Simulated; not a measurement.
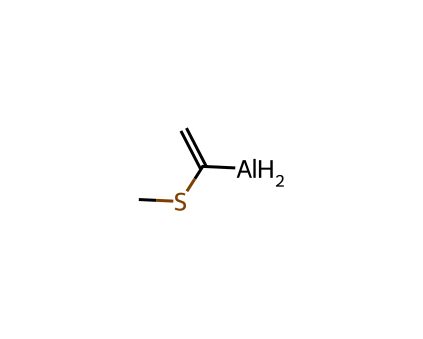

Simulated data, not a measurement (program: the program).

Skeletal drawing of a molecule.

Transcribe the drawing into SMILES.

C=[C]([AlH2])SC

What is the molecular formula?

C3H7AlS.

An optimisation with PBE0-D4/def2-TZVP gave a structure of which point group?

Cs. Other conformers may differ.

Run time: a run of the PBE0-D4/def2-TZVP relaxation behind this (12 atoms in its input) took 60 s (wall time) on 4 threads of Arm Neoverse V1. The host was shared, so the time is rough. The program was a development build.
